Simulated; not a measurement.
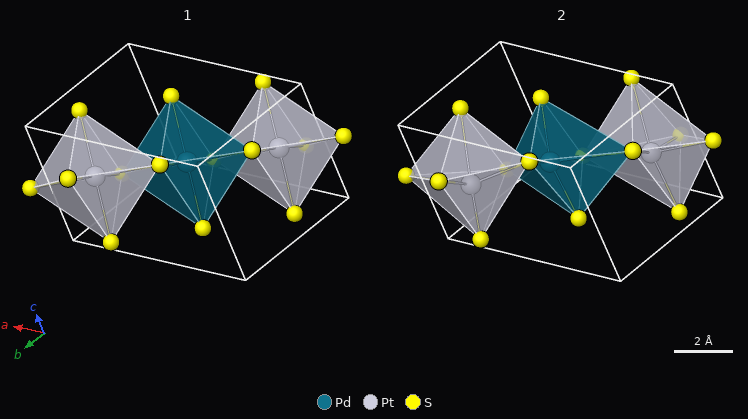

Two geometries of solid PdPt$_{2}$S$_{6}$ (a generated structure, set up in P1) (coarse preliminary run), drawn at one scale. One is the start of a relaxation, the other its converged end. The picture is a polyhedral view of the cell of the calculation, reduced to other axes, seen from a free direction. Lengths and directions refer to the drawn axes.

The calculation used DFT PBE, scalar-relativistic, plane waves, PAW. Settings: plane-wave cutoff 420 eV; k-point mesh 4 × 4 × 4; occupations gaussian; smearing width 0.1 eV; no spin polarisation; cell and atoms relaxed; force threshold 0.025 eV/Å; at most 60 steps.

Which of the two is the end point?

Structure 1 is the relaxed one. After 4 accepted moves (5 points after the start) the energy has fallen by 801 meV per atom. Largest force component: 11 eV/Å at the start, 0.024 eV/Å at the end. Pressure: 15.07 GPa at the start and −0.05 GPa at the end. At 1 point the geometry stayed and the basis and grid were re-selected for the new cell (energy shift of less than 0.05 meV per atom at most each time). An S atom moves most relative to the cell: 0.46 Å along [1 2 0]. Largest moves by element: S 0.46 Å, Pd 0.38 Å, Pt 0.35 Å. The drawn cell changes as follows: a 6.203 → 6.182 Å (−0.3 %), b 6.225 → 6.186 Å (−0.6 %), c 7.239 → 7.258 Å (+0.3 %), α 65.0° → 65.5°, β 65.5° → 66.7°, γ 61.1° → 60.0°; the volume changes by −0.7 %. Near-neighbour distances that change, for instance: Pd–S 2.980 → 2.405 Å, Pd–S 1.860 → 2.405 Å, Pt–S 2.917 → 2.401 Å, Pt–S 1.973 → 2.400 Å. Bond angles that change, for instance: Pd–S–Pt 126.4° → 95.9°, S–Pt–S 151.5° → 179.8°, S–Pt–S 157.3° → 179.8°. The space group (tolerance 0.01 Å) goes from P1 (No. 1) to P-1 (No. 2). The run took 58 s on 4 threads of Arm Neoverse V2, with other jobs on the host, peak memory 0.77 GiB.

Limits of the set-up: layers or molecules are held without a dispersion correction, so their spacing is unreliable.
